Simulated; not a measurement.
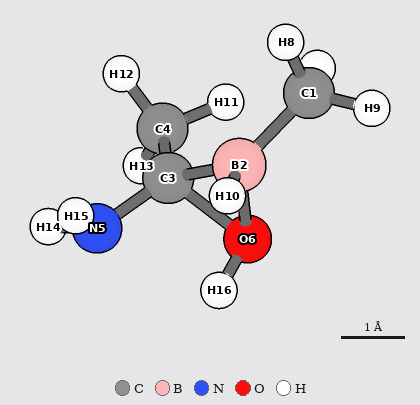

*The input geometry (ball-and-stick view, seen at a tilt; atoms are numbered from 1 in the order of the input).*

# C3H10BNO: molecular dynamics (part 1 of 2)

System: C3H10BNO.
Method: RKS PBE0-D4/STO-3G.

One setting was made poor on purpose. It belongs to a series of runs on one base structure; here: dynamics from the last frame of an earlier run. Figures and captions count atoms from 1; the log counts them from 0 in places.

Input file:
```yaml
crystal:
  periodic: [false, false, false]
  atoms:
    - { symbol: C, position_ang: [0.671108, -2.022043, 0.068283] }
    - { symbol: B, position_ang: [0.465612, -0.603584, 0.788454] }
    - { symbol: C, position_ang: [-0.124289, 0.64753, 0.031721] }
    - { symbol: C, position_ang: [-0.635731, 0.611685, -1.393137] }
    - { symbol: "N", position_ang: [0.069703, 1.935305, 0.651201] }
    - { symbol: O, position_ang: [-1.104566, -0.183308, 0.979621] }
    - { symbol: H, position_ang: [0.06874, -2.159663, -0.847935] }
    - { symbol: H, position_ang: [1.71181, -2.03119, -0.221238] }
    - { symbol: H, position_ang: [0.528562, -2.914381, 0.704219] }
    - { symbol: H, position_ang: [1.050763, -0.383781, 1.782917] }
    - { symbol: H, position_ang: [-0.900181, -0.441298, -1.664909] }
    - { symbol: H, position_ang: [0.084528, 0.913041, -2.157982] }
    - { symbol: H, position_ang: [-1.520214, 1.233312, -1.560263] }
    - { symbol: H, position_ang: [-0.216544, 2.734321, 0.023878] }
    - { symbol: H, position_ang: [1.012399, 2.070738, 1.033034] }
    - { symbol: H, position_ang: [-1.107855, 0.478086, 1.764373] }
basis:
  gaussian: { orbitals: STO-3G }
hamiltonian:
  xc: pbe0
  dispersion: d4
md:
  timestep: 4.0
  n_steps: 40
  ensemble: nvt_langevin
  temperature: 200.0
  initial_velocities: maxwell_boltzmann
  seed: 354576
  friction: 0.01
scf:
  lower_state_search: "off"
```

Run on 1 thread of Arm Neoverse V1, 24 GiB of memory available, shared host.

Command:
```bash
dft run input.yaml --threads 1 --pin off --max-ram 2048MiB --backend cpu --events-out ev --progress --plain --runs-dir out
```

What the program printed:
```
Engine: dft, aarch64-unknown-linux-gnu
Functional definition: PBE0
  parameter a = 0.25
  parameter kappa = 0.804
  parameter beta = 0.06672455060314922
  exchange = (1 - a)*pbe_x(kappa = kappa, mu = beta*pi^2/3) + a*exact_x
  correlation = pbe_c(beta = beta)
these checks for a lower state are left out or cut short: stability, starts, cluster_reference, orbital_swaps, neighbouring_geometries, increment
615 factors; integrals over basis functions are off by at most 1.6e-5 eV
mean field evaluation 1: about -7384.0126 eV, gradient 1.6e1 eV
mean field evaluation 2: about -7384.3161 eV, gradient 1.5e1 eV
mean field evaluation 4: about -7384.8919 eV, gradient 6.7e-1 eV
mean field evaluation 8: about -7384.8230 eV, gradient 2.6e-2 eV
mean field -7384.82295706 eV, -271.3872380591 hartree, gradient 2.8e-6 eV, S^2 0.000000; 0 other end points of the search recorded, 0 dependent functions left out
the calculation of the forces begins
reference -7384.82297853 eV, -271.3872388481 hartree; 24, 24 occupied and 16, 16 virtual orbitals, 615 factors
md step     0: t =     0.00 fs  T =   187.5 K  F+E_penalty+E_count = -7385.08874546 eV  E_kin = 0.387780 eV  (13 SCF iters)
these checks for a lower state are left out or cut short: stability, starts, cluster_reference, orbital_swaps, neighbouring_geometries, increment
615 factors; integrals over basis functions are off by at most 1.6e-5 eV
mean field evaluation 16: about -7383.5760 eV, gradient 5.8e0 eV
mean field -7383.61731100 eV, -271.3429313838 hartree, gradient 3.5e-6 eV, S^2 0.000000; 0 other end points of the search recorded, 0 dependent functions left out
[... from here on the field's lines of each further geometry are left out, up to the last ...]
md step     1: t =     4.00 fs  T =  1032.0 K  F+E_penalty+E_count = -7383.88339521 eV  E_kin = 2.134362 eV  (18 SCF iters, 7 dispersion substeps)
md step     2: t =     8.00 fs  T = 28663.1 K  F+E_penalty+E_count = -7364.11735545 eV  E_kin = 59.279900 eV  (28 SCF iters, 29 dispersion substeps)
md step     3: t =    12.00 fs  T = 250582.4 K  F+E_penalty+E_count = -7323.13650930 eV  E_kin = 518.244539 eV  (119 SCF iters, 97 dispersion substeps)
md step     4: t =    16.00 fs  T = 759026.0 K  F+E_penalty+E_count = -7301.01509368 eV  E_kin = 1569.787177 eV  (122 SCF iters, 135 dispersion substeps)
md step     5: t =    20.00 fs  T = 967196.7 K  F+E_penalty+E_count = -7313.18623600 eV  E_kin = 2000.317454 eV  (226 SCF iters, 223 dispersion substeps)
md step     6: t =    24.00 fs  T = 1849211.7 K  F+E_penalty+E_count = -7253.90771093 eV  E_kin = 3824.465705 eV  (487 SCF iters, 199 dispersion substeps)
md step     7: t =    28.00 fs  T = 4368008.7 K  F+E_penalty+E_count = -7289.24625292 eV  E_kin = 9033.740735 eV  (669 SCF iters, 241 dispersion substeps)
md step     8: t =    32.00 fs  T = 4030028.0 K  F+E_penalty+E_count = -7285.92690780 eV  E_kin = 8334.742643 eV  (426 SCF iters, 221 dispersion substeps)
md step     9: t =    36.00 fs  T = 3717999.5 K  F+E_penalty+E_count = -7284.77251629 eV  E_kin = 7689.417709 eV  (483 SCF iters, 221 dispersion substeps)
md step    10: t =    40.00 fs  T = 3427823.3 K  F+E_penalty+E_count = -7284.31494221 eV  E_kin = 7089.286926 eV  (559 SCF iters, 221 dispersion substeps)
md step    11: t =    44.00 fs  T = 3165896.4 K  F+E_penalty+E_count = -7283.38810784 eV  E_kin = 6547.580297 eV  (612 SCF iters, 221 dispersion substeps)
md step    12: t =    48.00 fs  T = 2924336.4 K  F+E_penalty+E_count = -7283.65514183 eV  E_kin = 6047.995500 eV  (627 SCF iters, 221 dispersion substeps)
md step    13: t =    52.00 fs  T = 2699067.7 K  F+E_penalty+E_count = -7283.32480352 eV  E_kin = 5582.103730 eV  (682 SCF iters, 221 dispersion substeps)
md step    14: t =    56.00 fs  T = 2491604.0 K  F+E_penalty+E_count = -7283.17729803 eV  E_kin = 5153.035721 eV  (589 SCF iters, 221 dispersion substeps)
md step    15: t =    60.00 fs  T = 2298270.9 K  F+E_penalty+E_count = -7283.01250012 eV  E_kin = 4753.191843 eV  (581 SCF iters, 221 dispersion substeps)
md step    16: t =    64.00 fs  T = 2121497.2 K  F+E_penalty+E_count = -7283.59767155 eV  E_kin = 4387.595560 eV  (671 SCF iters, 221 dispersion substeps)
md step    17: t =    68.00 fs  T = 1958524.7 K  F+E_penalty+E_count = -7283.89938139 eV  E_kin = 4050.542485 eV  (522 SCF iters, 221 dispersion substeps)
md step    18: t =    72.00 fs  T = 1807905.1 K  F+E_penalty+E_count = -7283.37525981 eV  E_kin = 3739.036945 eV  (642 SCF iters, 221 dispersion substeps)
md step    19: t =    76.00 fs  T = 1669575.2 K  F+E_penalty+E_count = -7283.80702143 eV  E_kin = 3452.948665 eV  (627 SCF iters, 221 dispersion substeps)
md step    20: t =    80.00 fs  T = 1544046.5 K  F+E_penalty+E_count = -7283.33847790 eV  E_kin = 3193.335205 eV  (796 SCF iters, 221 dispersion substeps)
md step    21: t =    84.00 fs  T = 1423325.5 K  F+E_penalty+E_count = -7282.94157455 eV  E_kin = 2943.664841 eV  (635 SCF iters, 221 dispersion substeps)
md step    22: t =    88.00 fs  T = 1313584.2 K  F+E_penalty+E_count = -7283.08826933 eV  E_kin = 2716.702308 eV  (652 SCF iters, 221 dispersion substeps)
md step    23: t =    92.00 fs  T = 1212556.6 K  F+E_penalty+E_count = -7282.96262601 eV  E_kin = 2507.761019 eV  (663 SCF iters, 221 dispersion substeps)
md step    24: t =    96.00 fs  T = 1119995.5 K  F+E_penalty+E_count = -7283.22154294 eV  E_kin = 2316.329834 eV  (547 SCF iters, 221 dispersion substeps)
md step    25: t =   100.00 fs  T = 1033263.8 K  F+E_penalty+E_count = -7283.09797910 eV  E_kin = 2136.954839 eV  (437 SCF iters, 221 dispersion substeps)
md step    26: t =   104.00 fs  T = 953518.9 K  F+E_penalty+E_count = -7283.28998646 eV  E_kin = 1972.029672 eV  (646 SCF iters, 221 dispersion substeps)
md step    27: t =   108.00 fs  T = 880567.7 K  F+E_penalty+E_count = -7283.66163942 eV  E_kin = 1821.154846 eV  (584 SCF iters, 221 dispersion substeps)
md step    28: t =   112.00 fs  T = 812852.6 K  F+E_penalty+E_count = -7283.44962395 eV  E_kin = 1681.109180 eV  (382 SCF iters, 221 dispersion substeps)
md step    29: t =   116.00 fs  T = 749795.0 K  F+E_penalty+E_count = -7283.60721903 eV  E_kin = 1550.696088 eV  (607 SCF iters, 221 dispersion substeps)
md step    30: t =   120.00 fs  T = 691758.5 K  F+E_penalty+E_count = -7283.68048669 eV  E_kin = 1430.667325 eV  (387 SCF iters, 221 dispersion substeps)
md step    31: t =   124.00 fs  T = 639673.6 K  F+E_penalty+E_count = -7283.44992215 eV  E_kin = 1322.947296 eV  (473 SCF iters, 221 dispersion substeps)
md step    32: t =   128.00 fs  T = 590975.5 K  F+E_penalty+E_count = -7283.66566260 eV  E_kin = 1222.231898 eV  (352 SCF iters, 221 dispersion substeps)
md step    33: t =   132.00 fs  T = 545071.7 K  F+E_penalty+E_count = -7283.43627028 eV  E_kin = 1127.295556 eV  (348 SCF iters)
md step    34: t =   136.00 fs  T = 503689.8 K  F+E_penalty+E_count = -7283.36648449 eV  E_kin = 1041.711071 eV  (638 SCF iters)
md step    35: t =   140.00 fs  T = 464230.9 K  F+E_penalty+E_count = -7283.55011419 eV  E_kin = 960.103812 eV  (378 SCF iters)
md step    36: t =   144.00 fs  T = 427780.7 K  F+E_penalty+E_count = -7283.09780122 eV  E_kin = 884.718848 eV  (566 SCF iters)
md step    37: t =   148.00 fs  T = 394742.8 K  F+E_penalty+E_count = -7283.01946230 eV  E_kin = 816.391212 eV  (809 SCF iters)
md step    38: t =   152.00 fs  T = 364694.6 K  F+E_penalty+E_count = -7283.15603354 eV  E_kin = 754.246701 eV  (342 SCF iters)
the calculation of the forces begins
reference -7282.71548602 eV, -267.6348577095 hartree; 24, 24 occupied and 16, 16 virtual orbitals, 485 factors
md step    39: t =   156.00 fs  T = 336684.1 K  F+E_penalty+E_count = -7282.72610440 eV  E_kin = 696.316657 eV  (432 SCF iters)
these checks for a lower state are left out or cut short: stability, starts, cluster_reference, orbital_swaps, neighbouring_geometries, increment
481 factors; integrals over basis functions are off by at most 2.2e-5 eV
mean field evaluation 1376: about -7282.9405 eV, gradient 7.0e-4 eV
mean field -7282.94048094 eV, -267.6431261201 hartree, gradient 3.6e-6 eV, S^2 0.000000; 0 other end points of the search recorded, 0 dependent functions left out
the calculation of the forces begins
reference -7282.94055923 eV, -267.6431289972 hartree; 24, 24 occupied and 16, 16 virtual orbitals, 481 factors
md step    40: t =   160.00 fs  T = 311441.5 K  F+E_penalty+E_count = -7282.95118013 eV  E_kin = 644.110916 eV  (599 SCF iters)
```

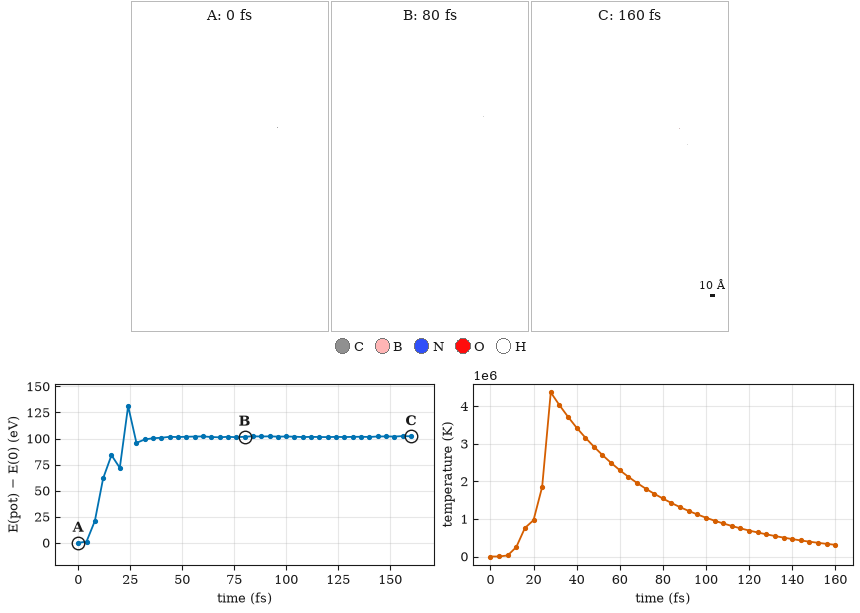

*Frames of the molecular dynamics (ball-and-stick, seen at a tilt) above the curves, on which the letters mark them.*

The trajectory kept here has 41 frames over 160 fs. The temperature starts at 188 K, ranges from 188 to 4368009 K and averages 776869 K over the second half. The potential energy ends 102.138 eV above its first value. After an unweighted best fit of the last frame on the first, the root-mean-square displacement is 246.22 Å, and H8 has moved furthest (828.12 Å).

```
Total energy: -7282.95125842 eV, -267.6435221853 hartree
Atom 0 at     8.783786     6.924854     2.819637 Å, force    -0.001065     0.000010    -0.000235 eV/Å
Atom 1 at   -11.536468    -8.956800   -12.656428 Å, force     0.001411     0.005111     0.007802 eV/Å
Atom 2 at    -8.505881     0.604644     1.593989 Å, force     0.348395     1.972702     9.640971 eV/Å
Atom 3 at    63.145570    24.922651   -47.514727 Å, force    -0.000007     0.000006     0.000011 eV/Å
Atom 4 at    -8.458880     0.870910     2.893778 Å, force    -0.348460    -1.977921    -9.649104 eV/Å
Atom 5 at    -1.981489    -3.976647    -2.758123 Å, force    -0.000403     0.000272     0.000265 eV/Å
Atom 6 at   -52.061295   -21.459124   -76.624184 Å, force     0.000039     0.000029     0.000062 eV/Å
Atom 7 at  -419.260953  -486.670488   600.206017 Å, force     0.000000     0.000001    -0.000001 eV/Å
Atom 8 at   -32.627645   -94.227373    13.800522 Å, force     0.000162     0.000441    -0.000276 eV/Å
Atom 9 at   132.839254   101.813441   197.312099 Å, force     0.000002    -0.000019    -0.000049 eV/Å
Atom 10 at   -15.733066   -48.462783   -14.994217 Å, force    -0.000154    -0.000376     0.000265 eV/Å
Atom 11 at    19.624619    11.397681   -18.245766 Å, force    -0.003239     0.000577     0.000948 eV/Å
Atom 12 at  -281.744200   180.222456   -89.498424 Å, force     0.000000    -0.000002     0.000001 eV/Å
Atom 13 at    -1.617219    15.730258   -12.941836 Å, force     0.003335    -0.000814    -0.000643 eV/Å
```

The PBE0-D4/STO-3G dynamics run behind this (16 atoms in its input) took 9.2 min (wall time) on one thread of Arm Neoverse V1. The machine was shared, so the time is rough. The program was a development build.
